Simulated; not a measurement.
# Zn5Rh: a trial structure relaxed

The task: take a trial cell of Zn5Rh to zero force and stress.

Computed with an electronic-structure code (DFT PBE, scalar-relativistic, plane waves, PAW, unless a step's input says otherwise).

**1. The starting structure**

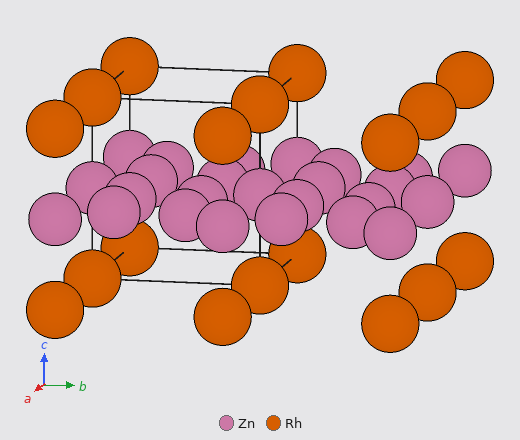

Start, viewed slightly off an axis; zinc pink, rhodium orange. 2×2×1 cells are drawn. Atoms on the faces are drawn again on the opposite ones.

As a file:

```cif
data_structure
_symmetry_space_group_name_H-M 'P4/mmm'
_symmetry_Int_Tables_number 123
_cell_length_a 4.5809
_cell_length_b 4.5809
_cell_length_c 4.9183
_cell_angle_alpha 90.000
_cell_angle_beta 90.000
_cell_angle_gamma 90.000
_cell_volume 103.21
loop_
_atom_site_label
_atom_site_type_symbol
_atom_site_symmetry_multiplicity
_atom_site_Wyckoff_symbol
_atom_site_fract_x
_atom_site_fract_y
_atom_site_fract_z
_atom_site_occupancy
Zn1 Zn 4 k 0.71339 0.71339 0.50000 1
Zn2 Zn 1 b 0.00000 0.00000 0.50000 1
Rh1 Rh 1 a 0.00000 0.00000 0.00000 1
```

Recipe of the guess: random cell by space group and Wyckoff sites (P4/mmm, No. 123). The dimensions are guesses.

**2. Probe: one point on a coarse mesh**

input.yaml reads:

```yaml
crystal:
  lattice:
    - [4.58093043, 0.0, 0.0]
    - [0.0, 4.58093043, 0.0]
    - [0.0, 0.0, 4.91825632]
  atoms:
    - { symbol: Zn, position: [0.7133909, 0.7133909, 0.5] }
    - { symbol: Zn, position: [0.2866091, 0.2866091, 0.5] }
    - { symbol: Zn, position: [0.2866091, 0.7133909, 0.5] }
    - { symbol: Zn, position: [0.7133909, 0.2866091, 0.5] }
    - { symbol: Zn, position: [0.0, 0.0, 0.5] }
    - { symbol: Rh, position: [0.0, 0.0, 0.0] }
basis:
  ecutwfc: 420
kpoints:
  mp_grid: { grid: [4, 4, 4] }
hamiltonian:
  xc: pbe
scf:
  occupations: { method: gaussian, width: 0.1 }
  lower_state_search: "off"
output:
  forces: true
  stress: true
  eigenvalues: true
```

Run with:

```
$ dft run input.yaml --threads 1 --pin off --max-ram 2560MiB --backend cpu --events-out ev --progress --plain --runs-dir out
```

Log, shortened:

```text
Warning: RAYON_NUM_THREADS=1 ignored (pool sized by the plan → 1); use --threads N
[...]
Pseudopotentials: kind: paw
Pseudopotential: Zn, paw, valence charge 12, recommended cutoff 420 eV (normal), Zn.paw
Pseudopotential: Rh, paw, valence charge 17, recommended cutoff 420 eV (normal), Rh.paw
Functional definition: PBE
[...]
Crystal: 6 atoms, lattice volume = 103.209 Å³
Basis set: ecut = 420 eV, 2009 PW (Γ), exchange–correlation on 64×64×72 points (8 copies of the dense FFT grid, shifted against one another)
Bands: 47, of which v1, the nominal top of the filled ones, is band 39 counted from 1 (38 counted from 0)
Symmetry: 16 space group operations
Space group: P4/mmm (ITA 123), of the structure as read, at distance tolerance 4.7e-5 Å
[...]
SCF converged after 9 iterations
Free energy (F): -22981.209061 eV
[...]
E sigma→0 (E₀):  -22981.197330 eV
Entropy (-TS):   -0.023460 eV (-3.910 meV/atom)
Fermi energy:    9.954828 eV
[...]
--- Forces (eV/Å), atoms counted from 1 ---
  atom   1  Zn    -0.39843925    -0.39843925     0.00000000
  atom   2  Zn     0.39843925     0.39843925     0.00000000
  atom   3  Zn     0.39843925    -0.39843925     0.00000000
  atom   4  Zn    -0.39843925     0.39843925     0.00000000
  atom   5  Zn     0.00000000     0.00000000     0.00000000
  atom   6  Rh    -0.00000000     0.00000000     0.00000000
[...]
--- Stress (GPa, compression-positive) ---
      100.625750       0.000000       0.000000
        0.000000     100.625750       0.000000
        0.000000       0.000000      -6.608420
  P = ⅓ Tr σ = 64.8810 GPa (648.810 kbar)
--- Band table (eV; the first three rows and the last of 18) ---
[...]
```

It took 4.7 s on 1 thread of AMD EPYC 7B13 (Zen 3), shared host; peak memory 0.45 GiB.

Read-out: pressure 64.9 GPa, largest force 0.56 eV/Å, gap on this mesh none (metal). A cheap, loose relaxation comes first.

(Continued in part 2 of 3.)
